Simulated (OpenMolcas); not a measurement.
## CH2ClNSi: a line through the functionals

The species is CH2ClNSi (6 atoms), meant as a singlet with charge 0. As SMILES, `N#C[SiH2]Cl`. The shape is that of a PBE0-D4/def2-TZVP optimisation.

The vertical ionisation energy (to the doublet cation) y, in eV, basis def2-SVPD; a is the functional's share of exact exchange. Programs: OpenMolcas 26.06.

| functional | program | a | y (eV) |
| --- | --- | --- | --- |
| r2SCAN | OpenMolcas | 0 | 11.64 |
| revPBE | OpenMolcas | 0 | 11.36 |
| B3LYP | OpenMolcas | 0.2 | 11.81 |
| PBE0 | OpenMolcas | 0.25 | ? |
| BHLYP | OpenMolcas | 0.5 | 12.20 |

Problem. Fit y = c + s·a to the known rows and predict PBE0.

Solution. 
1. Means of the 4 rows: a = 0.1750, y = 11.752.
2. Σ(Δa)² = 0.1675, Σ(Δa·Δy) = 0.23525, so the slope is 0.23525/0.1675 = 1.4045.
3. Intercept: 11.752 − (1.4045) × 0.1750 = 11.506. The largest residual of the fit is 0.15.
4. PBE0: 11.506 + (1.4045) × 0.25 = 11.86 eV.

The run gave 11.88 eV, so the prediction is off by -0.02 eV, within the largest residual. The rows mix families of semi-local functionals, which the line can't see.

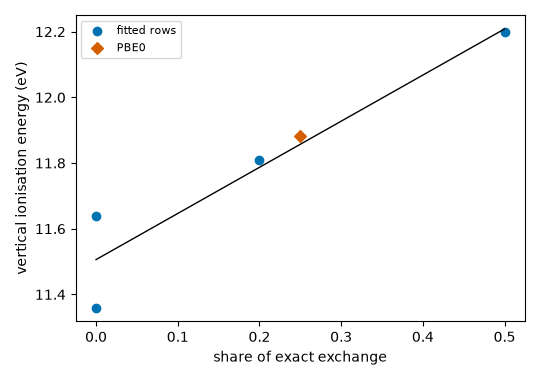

The fitted line, with the withheld row.

Time and hardware: 10 timed runs behind this (inputs of 6 atoms) took 50 s to 1.7 min of wall time each (median 64 s), on one thread of Intel Xeon 6975P-C (Granite Rapids) or Intel Xeon Platinum 8259CL (Skylake/Cascade Lake). Launch command of the longest: `pymolcas mol.input > mol.log`. The hosts were shared with other jobs, which can slow a run.
